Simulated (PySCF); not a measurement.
# C4H13FSSi2: what the fields show

```xyz
21

C    -1.6925   -1.4203    0.8093
C    -1.2819   -0.3914   -0.2417
C    -2.4096    0.6064   -0.4804
S    -2.7589    1.6843    0.9549
Si    0.3648    0.4625    0.2135
F     0.4787    1.7379   -0.7885
C     1.8459   -0.6647   -0.0949
Si    3.5224    0.2335   -0.0372
H    -0.9046   -2.1546    0.9584
H    -1.8887   -0.9296    1.7599
H    -2.5981   -1.9437    0.5044
H    -1.1477   -0.9207   -1.1947
H    -3.3505    0.0861   -0.6681
H    -2.1910    1.2576   -1.3247
H    -1.7975    2.5712    0.7169
H     0.3618    1.0709    1.5371
H     1.8473   -1.4603    0.6486
H     1.7445   -1.1549   -1.0637
H     3.5993    1.2151   -1.1160
H     4.5873   -0.7612   -0.2011
H     3.6599    0.8927    1.2623
```

Geometry: GFN2-xTB.

Computed with PBE0/pcSseg-1, SCF density, gas phase, non-relativistic (PySCF 2.14.0).

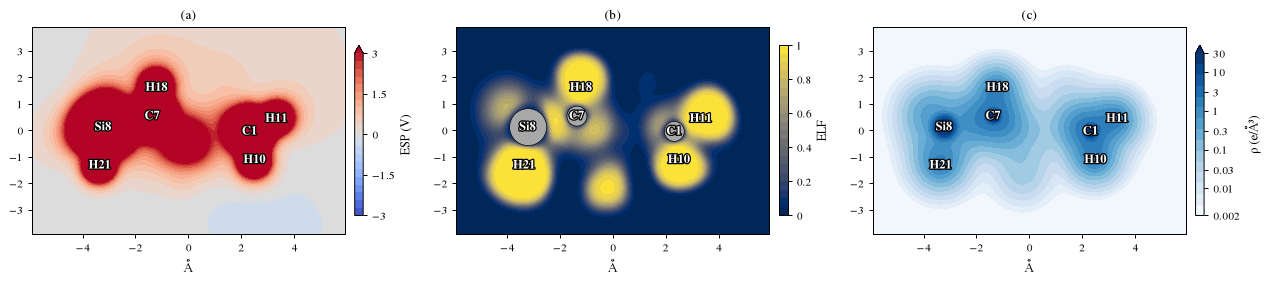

Figure 1. (a) electrostatic potential; (b) electron localisation function; (c) total electron density on the plane of atoms H10, C1 and H11. Grey discs cover the atomic cores in the ELF map.

Question: Read the bonding off the picture.

Answer: The section cuts through C, Si and H sites.
C–Si (1.90 Å): ρ is about 0.88 e/Å³ halfway; the ELF peaks at about 0.95 between the atoms, as expected for a covalent bond.
C–H (1.09 Å): ρ at the midpoint is about 2 e/Å³; the ELF climbs to about 1 towards the hydrogen, as it does in any bond to H: a covalent bond by its length.
Si–H (1.46 Å): the density is about 0.8 e/Å³ at the midpoint; the ELF climbs to about 1 towards the hydrogen.
The potential has no marked negative region in this plane.

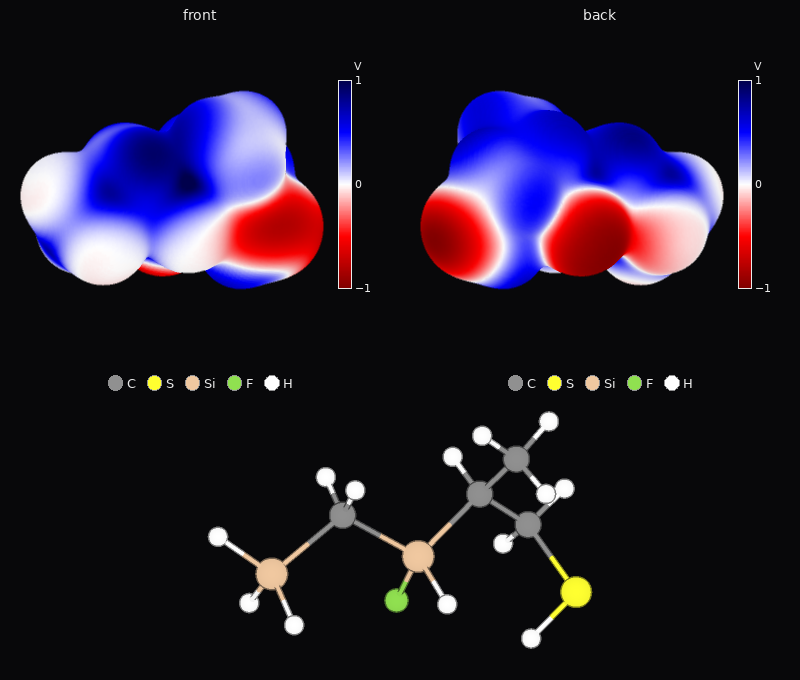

Figure 2. The molecular electrostatic potential painted on the density surface at 0.001 e/bohr³, seen from the front and from behind; the colour scale runs from red (negative) to blue (positive). The bare structure is drawn below in the same view.

Question: Where is the surface potential most negative and most positive?

Answer: The most negative region (about −1.0 V) lies over S4 and F6, the most positive (about +0.9 V) over Si5 and H17.

Question: What dipole moment does the calculation give?

Answer: Its dipole moment is 2.40 D.

Timing: the PBE0/pcSseg-1 NMR shielding run behind this (21 atoms in its input) took 2.4 min of wall time on one thread of Intel Xeon at 2.5 GHz, with a peak memory of 1.1 GiB. The host was shared with other jobs.
